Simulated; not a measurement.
Run report: NH$_{3}$O, single-point calculation

System: NH$_{3}$O (hydroxylamine).
Method: B3LYP/STO-3G, UKS.

A bond length was changed on purpose from its optimised value.

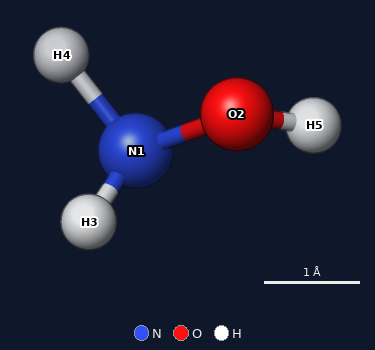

*The input geometry (ball-and-stick view, seen at a tilt; atoms are numbered from 1 in the order of the input).*

Bond lengths as drawn: H–N 1.02 to 1.27 Å, H–O 0.97 Å and N–O 1.43 Å.

### The input
```yaml
crystal:
  periodic: [false, false, false]
  atoms:
    - {symbol: "N", position_ang: [0.065562, -0.429479, -0.277491]}
    - {symbol: O, position_ang: [0.616202, 0.611211, 0.537189]}
    - {symbol: H, position_ang: [0.082702, -1.269179, 0.300689]}
    - {symbol: H, position_ang: [-1.156690, -0.114310, -0.454620]}
    - {symbol: H, position_ang: [1.370112, 0.949591, 0.035959]}
basis:
  gaussian: {orbitals: STO-3G}
magnetization: {spin_polarized: true}
hamiltonian: {xc: {name: B3LYP}}
accuracy: high
```

Run as:
```bash
dft run in.yaml --threads 1 --pin off --max-ram 2610MiB --events-out events.jsonl --progress --plain --runs-dir runs
```

### The program's output
```
Functional definition: B3LYP
  name "B3LYP"
  parameter a0 = 0.2
  parameter ax = 0.72
  parameter ac = 0.81
  exchange = (1 - a0 - ax)*slater_x + ax*b88_x + a0*exact_x
  correlation = (1 - ac)*vwn_rpa_c + ac*lyp_c
209 factors; integrals over basis functions are off by at most 2.7e-8 eV
mean field evaluation 1: about -3534.0980 eV, gradient 6.3e0 eV
mean field evaluation 2: about -3534.2971 eV, gradient 4.4e0 eV
mean field evaluation 4: about -3534.4257 eV, gradient 3.8e-1 eV
mean field evaluation 8: about -3534.4068 eV, gradient 2.4e-3 eV
mean field evaluation 16: about -3534.4068 eV, gradient 2.1e-8 eV
mean field -3534.40683380 eV, -129.8870554353 hartree, gradient 2.1e-8 eV, S^2 0.000000; 0 other end points of the search recorded, 0 dependent functions left out
reference -3534.40685786 eV, -129.8870563195 hartree; 9, 9 occupied and 4, 4 virtual orbitals, 209 factors
Total energy: -3534.40685786 eV, -129.8870563195 hartree
```

### Results in brief

| quantity | value |
| --- | --- |
| outcome | converged |
| total energy | −129.887056 hartree |
| basis functions | 13 |
| SCF solution under orbital rotations | stable |
| hardware | 1 thread of Arm Neoverse V1, 24 GiB of memory available, shared host |
| wall time | 1.2 s |
| peak memory | 0.11 GiB |
